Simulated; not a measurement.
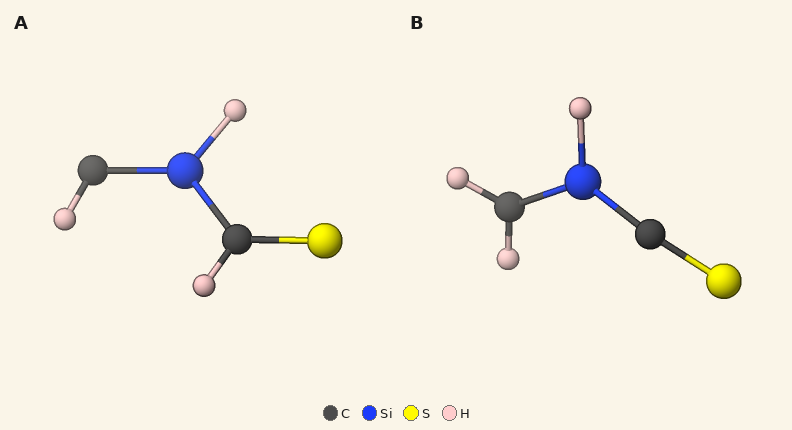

2 stationary structures of one formula. The species has charge −1 and is a spin singlet. Geometries: PBE0-D4/def2-TZVPD. Electronic energies: RHF-CCSD(T) (frozen core)/def2-TZVPPD, without zero-point energy. No frequency run is at hand to confirm each as a minimum. Each is one conformer, not always the lowest.

**Which is lowest in energy, and by how much?**

B is lowest (C1); A lies 36.8 kJ/mol above it (Cs).

Give E(B) − E(A) in kJ/mol at these levels too: PBE-D4/def2-TZVPPD; PBE0-D4/def2-TZVPD; r2SCAN-D4/def2-TZVPPD; ωB97M-V/def2-TZVPPD; RHF-CCSD(T) (frozen core)/def2-TZVPPD; PBE0-D4/def2-TZVPPD; B3LYP-D4/def2-TZVPPD.

```
                                level  E(B) − E(A) (kJ/mol)
                   PBE-D4/def2-TZVPPD                 −36.1
                   PBE0-D4/def2-TZVPD                 −44.1
                r2SCAN-D4/def2-TZVPPD                 −38.4
                  ωB97M-V/def2-TZVPPD                 −52.9
RHF-CCSD(T) (frozen core)/def2-TZVPPD                 −36.8
                  PBE0-D4/def2-TZVPPD                 −44.0
                 B3LYP-D4/def2-TZVPPD                 −39.6
```

Time and hardware: 14 timed runs behind this (inputs of 7 atoms) took 4 s to 2.3 min of wall time each (median 9.5 s), on 2 threads of Arm Neoverse V1. Among them: PBE-D4/def2-TZVPPD (2 runs), 4 to 4.5 s each; CCSD(T)/def2-TZVPPD (2 runs), 2.1 to 2.3 min each. Each time covers all that its run computed. The hosts were shared with other jobs. The program was a development build.
